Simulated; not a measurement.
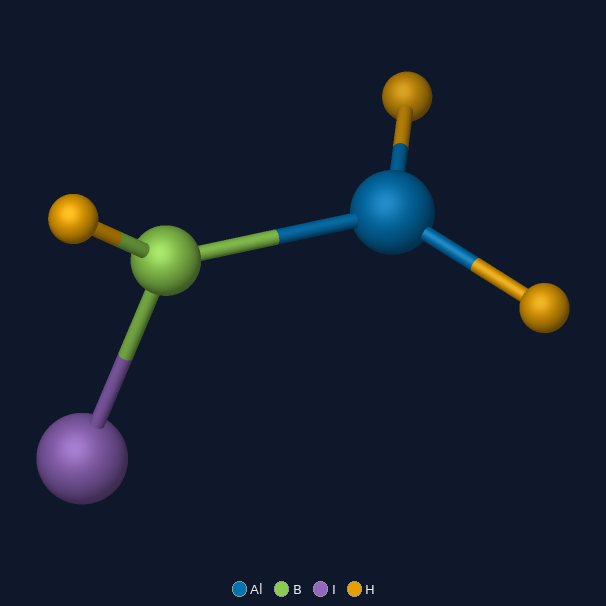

Rendered structure (ball-and-stick style).

Count the atoms of each element.

Answer. AlBH₃I, 6 atoms: 1 aluminium, 1 boron, 3 hydrogen and 1 iodine.

What is the point group of this geometry?

Answer. Cs.

Name functional groups in it.

Answer. Among them: B–H bond.

What is its SMILES?

Answer. [AlH2][BH]I

The parts below concern this one geometry. Atoms keep their numbers from picture to picture. The computed structure is the end point of a PBE0-D4/def2-TZVP optimisation. No frequency run is at hand to confirm it as a minimum.

## Geometry

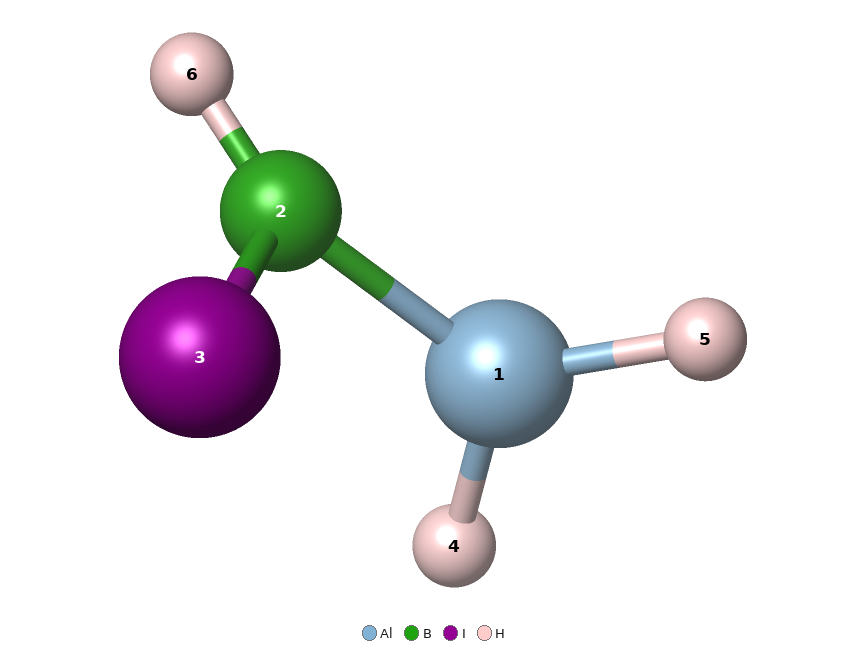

Numbered structure. No frequency run is at hand to confirm it as a minimum.

How are the neighbours of atom 1 arranged?

Answer. Al1 has 3 neighbours (B2 at 2.10, H4 at 1.59, H5 at 1.59 Å); the arrangement is trigonal planar.

Describe the coordination of atom 2.

Answer. B2 has 3 neighbours (Al1 at 2.10, I3 at 2.15, H6 at 1.19 Å); the arrangement is trigonal planar.

## Dipole moment

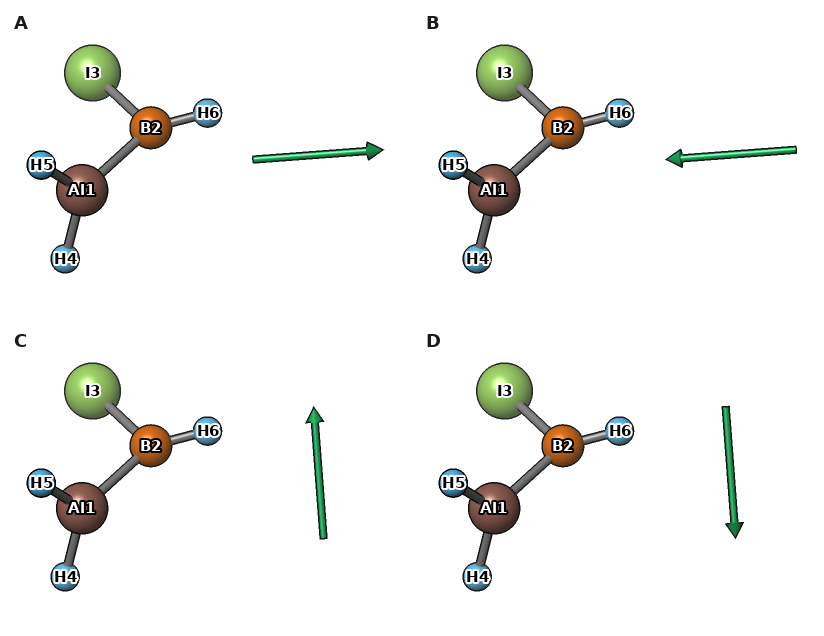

The same molecule four times, each with an arrow. No frequency run is at hand to confirm it as a minimum. Level of theory: RKS PBE0-D4/def2-TZVP, core potentials on I.

Which arrow points along the dipole moment, from the negative to the positive end?

Answer. A. The dipole moment is 0.82 D; it points from the side of H4, H5 to the side of H6 (the outermost atoms at the two ends).

## Electronic properties

No frequency run is at hand to confirm it as a minimum. Method: RKS PBE0-D4/def2-TZVPP, core potentials on I.

Computed properties:

- HOMO energy (Kohn–Sham orbital): −7.14 eV
- LUMO energy (Kohn–Sham orbital): −2.55 eV
- HOMO–LUMO gap: 4.59 eV

## Charges

The questions are on Mulliken charges. No frequency run is at hand to confirm it as a minimum. Level of theory: RKS PBE0-D4/def2-TZVP, core potentials on I.

List the Mulliken charges.

```
atom  value (e)
 Al1       0.24
  B2      −0.11
  I3      −0.02
  H4      −0.09
  H5      −0.09
  H6       0.07
```

Mulliken values depend strongly on the basis set and can even reverse the polarity of a bond.

Wall times with 6 atoms in the input: PBE0-D4/def2-TZVPP, 1.5 s; PBE0-D4/def2-TZVP relaxation, 48 s. They ran on 2 threads of Intel Xeon 6975P-C. Launch command: `dft run in.yaml --threads 2 --pin off --events-out ev --progress --plain --max-ram 4352MiB`. The times give a sense of scale, and aren't a controlled comparison. The hosts were shared with other jobs. The program was a development build.
